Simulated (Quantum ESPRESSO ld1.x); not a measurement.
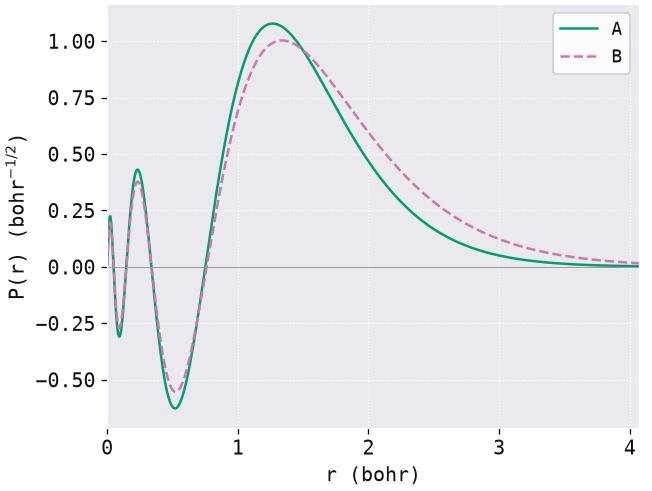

Two charge states of americium were computed: Am¹¹⁺ in [Xe] 4f14 5d10 5f2 6s2 6p2 (5f5/2: 2, 6p1/2: 2); Am⁵⁺ in [Rn] 5f4 (5f5/2: 4). All numbers are computed, not measured: Dirac Kohn-Sham, PBEsol, spin-unpolarised, spherical densities, point nucleus (Quantum ESPRESSO ld1.x 7.5).

The plot shows P(r) = r R(r) of the 6p1/2 orbital in both runs (large components where relativistic).

Q: Assign A and B.

Answer: A is Am¹¹⁺ in [Xe] 4f14 5d10 5f2 6s2 6p2 (5f5/2: 2, 6p1/2: 2) (⟨r⟩ = 1.32 bohr, eigenvalue −179.9 eV); B is Am⁵⁺ in [Rn] 5f4 (5f5/2: 4) (⟨r⟩ = 1.45 bohr, eigenvalue −86.1 eV). Fewer electrons screen less, so the orbital shrinks.

Timing: of two timed runs behind this, the shorter took 0.95 s of wall time and the longer 0.96 s, on one thread (processor not recorded).
